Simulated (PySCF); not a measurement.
## NMR shielding calculation of C₄H₆F₂N (charge +1)

- system: C₄H₆F₂N, charge +1, SMILES CC#[N+]CC(F)F
- method: GIAO PBE0/pcSseg-1 NMR shielding, non-relativistic, IEF-PCM dimethylsulfoxide (PySCF 2.14.0)

The geometry comes from this level: GFN2-xTB. Figures and captions count atoms from 1; the log counts them from 0 in places.

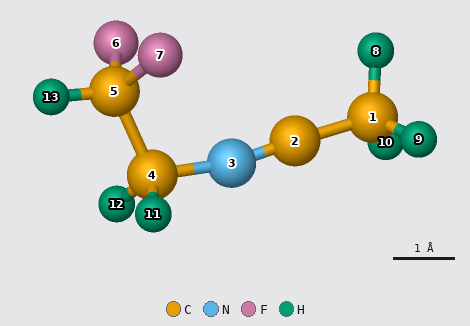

Figure 1. The structure as given in the input (ball-and-stick view, seen at a tilt; atoms are numbered from 1 in the order of the input).

Key numbers

- outcome: converged
- total energy: −409.796190 hartree
- HOMO: −10.21 eV
- LUMO: −1.52 eV
- isotropic shielding, C: 60.2 to 187.9 ppm
- isotropic shielding, N: 106.8 ppm
- isotropic shielding, F: 317.9 ppm
- isotropic shielding, H: 24.8 to 28.2 ppm
- hardware: 1 CPU thread, shared host
- wall time: 15 s
- peak memory: 0.8 GiB

Input
```
{"job": {"xc": "PBE0", "basis": "pcSseg-1", "solvent": "dimethylsulfoxide", "kind": "nmr", "pop": true}, "charge": 1, "multiplicity": 1}
C      2.463753     0.404655     0.468604
C      1.226362    -0.016738    -0.016090
N      0.228117    -0.394110    -0.449415
C     -1.078857    -0.694000    -0.801184
C     -2.041960     0.127379     0.090029
F     -1.784646     1.436638    -0.070821
F     -1.806947    -0.164647     1.380635
H      2.313569     1.220740     1.183408
H      2.974361    -0.418373     0.977160
H      3.093110     0.765843    -0.349989
H     -1.255865    -1.763578    -0.647951
H     -1.236743    -0.433774    -1.852927
H     -3.098641    -0.069549    -0.143419
```

The first line tells a small driver script what to run in PySCF; the rest is the geometry in Å.

Command:
```bash
OMP_NUM_THREADS=1 python <driver script> task.json out
```

Output
```
coarse grid: 11304 points
cycle   1  E = -409.6628289144  dE =  1.283e+00  |g| = 6.779e-01  |ddm| = 3.092e+00
cycle   2  E = -409.6108893510  dE =  5.194e-02  |g| = 9.249e-01  |ddm| = 8.650e-01
cycle   3  E = -409.7420512950  dE = -1.312e-01  |g| = 5.569e-02  |ddm| = 4.865e-01
cycle   4  E = -409.7424801254  dE = -4.288e-04  |g| = 2.586e-02  |ddm| = 4.704e-02
cycle   5  E = -409.7425970924  dE = -1.170e-04  |g| = 1.259e-02  |ddm| = 2.039e-02
cycle   6  E = -409.7426262027  dE = -2.911e-05  |g| = 4.053e-03  |ddm| = 7.945e-03
cycle   7  E = -409.7426295887  dE = -3.386e-06  |g| = 5.243e-04  |ddm| = 2.242e-03
final grid: 111264 points
cycle   8  E = -409.7961792976  dE = -4.100e-05  |g| = 7.006e-03  |ddm| = 2.331e-02
cycle   9  E = -409.7961775145  dE =  1.783e-06  |g| = 8.209e-03  |ddm| = 9.081e-03
cycle  10  E = -409.7961899901  dE = -1.248e-05  |g| = 1.027e-03  |ddm| = 4.605e-03
cycle  11  E = -409.7961901652  dE = -1.751e-07  |g| = 1.892e-04  |ddm| = 6.862e-04
cycle  12  E = -409.7961901674  dE = -2.204e-09  |g| = 1.504e-04  |ddm| = 1.558e-04
cycle  13  E = -409.7961901720  dE = -4.553e-09  |g| = 2.567e-05  |ddm| = 8.306e-05
cycle  14  E = -409.7961901721  dE = -1.263e-10  |g| = 5.850e-06  |ddm| = 1.628e-05
```

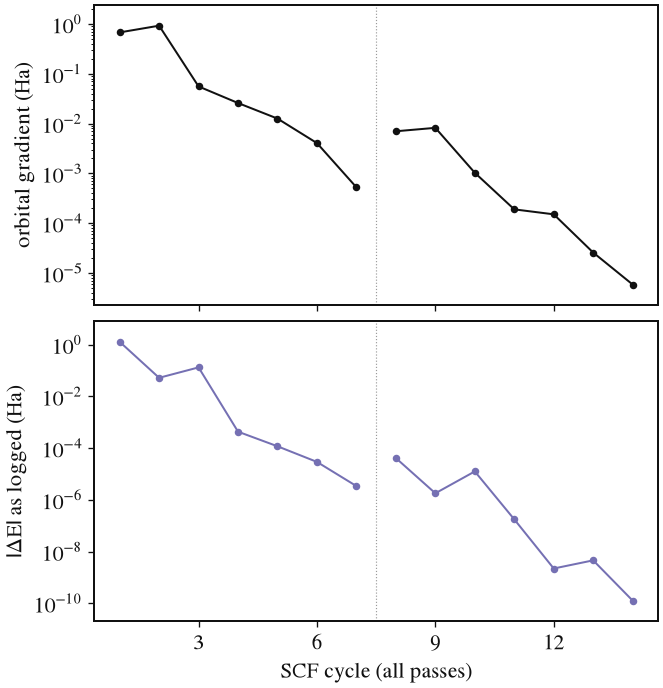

Figure 2. Convergence of the self-consistent field: orbital gradient and size of the energy change against the SCF cycle. The dotted line marks the change from a coarse to the final integration grid. The first 7 cycles use a coarse grid, the final grid takes over at cycle 8, and the field converges after 14 cycles in all.

```
converged SCF energy = -409.7961901721

GIAO shielding tensors (ppm)
atom      isotropic    diamagn.    paramagn.     s11        s22        s33       span
  0 C      187.916     250.239     -62.324    177.433    177.693    208.620     31.187
  1 C       60.173     271.612    -211.439    -46.899    -38.607    266.024    312.923
  2 N      106.756     336.714    -229.958     -6.317     -1.142    327.727    334.044
  3 C      139.867     249.761    -109.895    123.089    138.415    158.096     35.007
  4 C       68.284     236.721    -168.437     51.424     65.529     87.897     36.473
  5 F      317.946     476.756    -158.810    212.474    328.777    412.588    200.113
  6 F      317.984     476.826    -158.842    212.502    328.608    412.842    200.340
  7 H       28.187      27.170       1.017     22.964     26.113     35.485     12.521
  8 H       28.217      25.268       2.949     23.183     25.435     36.034     12.850
  9 H       28.208      24.936       3.272     23.151     25.378     36.095     12.944
 10 H       27.044      27.360      -0.316     22.854     25.406     32.872     10.018
 11 H       27.043      27.316      -0.274     22.854     25.404     32.871     10.017
 12 H       24.838      25.186      -0.348     21.855     23.401     29.258      7.403
```

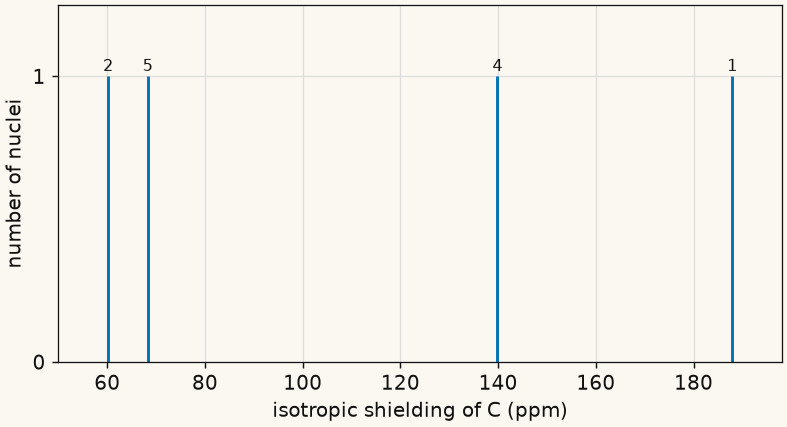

Figure 3. Isotropic shieldings of the carbon nuclei in this fixed geometry, labelled by atom number; shielding grows to the right, so chemical shift grows to the left. The least shielded is C2 (60.2 ppm), the most shielded C1 (187.9 ppm).

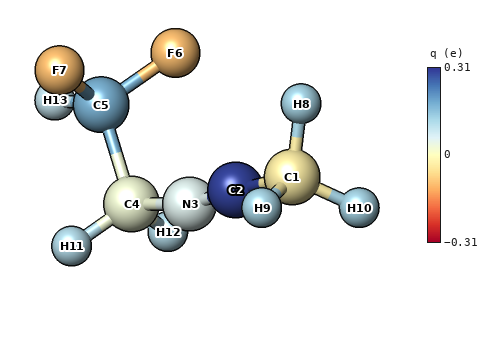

Figure 4. Hirshfeld charges, as the colour of each atom (ball-and-stick view, seen at a tilt; atoms are numbered from 1 in the order of the input). By element: C −0.03 to +0.30, N +0.06, F −0.10 and H +0.09 to +0.12 e.

Hardware: one thread of Arm Neoverse V1. The machine was shared with other jobs.
